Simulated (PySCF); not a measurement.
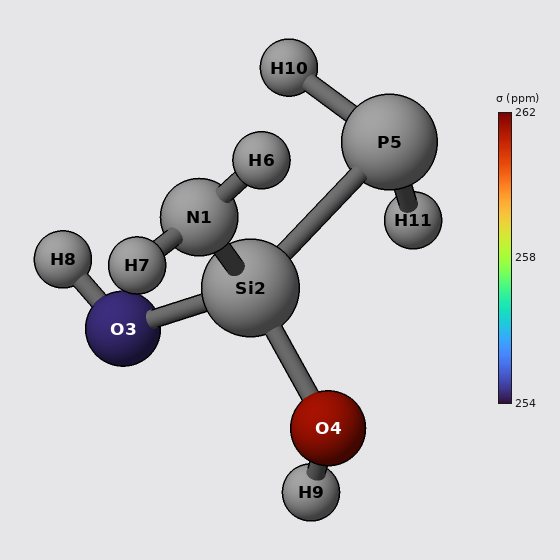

Atoms are coloured by their isotropic NMR shieldings (O only, the others grey). The computed structure is the end point of a PBE0-D3(BJ)/def2-SVP optimisation. No frequency run is at hand to confirm it as a minimum. Properties computed with GIAO ωB97X-D/pcSseg-2 NMR shielding, non-relativistic, gas phase (PySCF 2.14.0).

List the isotropic NMR shieldings of the O atoms.

```json
{"atom": "O3", "σ (ppm)": "254.3"}
{"atom": "O4", "σ (ppm)": "261.6"}
```

Timing: the wB97X-D/pcSseg-2 NMR shielding run behind this (11 atoms in its input) took 63 s on one thread (processor not recorded).
